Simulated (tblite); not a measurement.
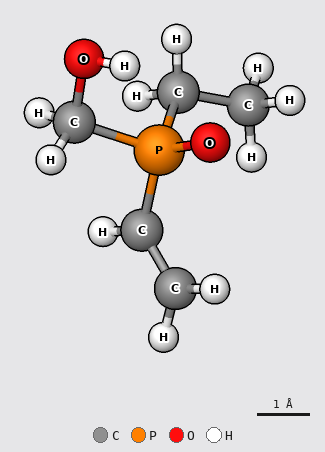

This is the input geometry for a relaxation of C$_{5}$H$_{11}$O$_{2}$P. The picture is a ball-and-stick view, seen from a free direction.

Level of theory: tblite 0.8.0, GFN2-xTB geometry optimisation, gas phase.

```xyz
19

C    -0.6826    2.5900    0.2183
C    -0.9257    1.2811    0.3151
P    -0.0012    0.0677   -0.5593
O     1.0781    0.4279   -1.5552
C     0.5976   -1.0518    0.7217
C     1.7092   -0.4636    1.5547
C    -1.2857   -0.8951   -1.3998
O    -0.6175   -1.8631   -2.2054
H     0.0936    2.9678   -0.4371
H    -1.2749    3.3146    0.7888
H    -1.7098    0.9414    0.9939
H    -0.2366   -1.3530    1.3631
H     0.9599   -1.9572    0.2336
H     1.3769    0.4300    2.0852
H     2.0598   -1.1822    2.2978
H     2.5587   -0.1723    0.9404
H    -1.9357   -1.4130   -0.6834
H    -1.8943   -0.2680   -2.0468
H     0.1202   -1.3918   -2.6332
```

**Predict the outcome.**

The atom that moves furthest after the best rigid fit is O4 (0.22 Å). Largest moves by element: O 0.22 Å, H 0.16 Å, C 0.10 Å, P 0.08 Å. Near-neighbour distances that change, for instance: C2–P3 1.758 → 1.813 Å, P3–C7 1.812 → 1.861 Å, P3–O4 1.512 → 1.470 Å, P3–C5 1.804 → 1.841 Å. Bond angles that change, for instance: C2–P3–O4 122.6° → 114.9°, P3–C5–C6 113.3° → 108.6°, C1–C2–H11 118.8° → 122.9°. The energy falls by 0.236 eV in 63 geometry steps.

The structure at the end:

```xyz
19

C    -0.6626    2.5907    0.2053
C    -0.9746    1.3207    0.3958
P    -0.0413    0.0437   -0.4908
O     1.0048    0.5527   -1.3898
C     0.5835   -1.1226    0.7899
C     1.7217   -0.4532    1.5432
C    -1.2928   -0.9372   -1.4571
O    -0.5789   -1.8541   -2.2334
H     0.1401    2.8467   -0.4685
H    -1.1735    3.4029    0.6971
H    -1.7645    1.0041    1.0609
H    -0.2246   -1.4176    1.4599
H     0.9376   -2.0092    0.2564
H     1.3551    0.4105    2.0968
H     2.1896   -1.1442    2.2418
H     2.4725   -0.1067    0.8352
H    -1.9692   -1.5024   -0.8152
H    -1.8804   -0.2446   -2.0800
H     0.1476   -1.3709   -2.6549
```

The end point in the same view:

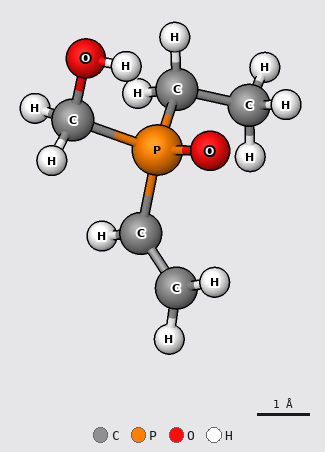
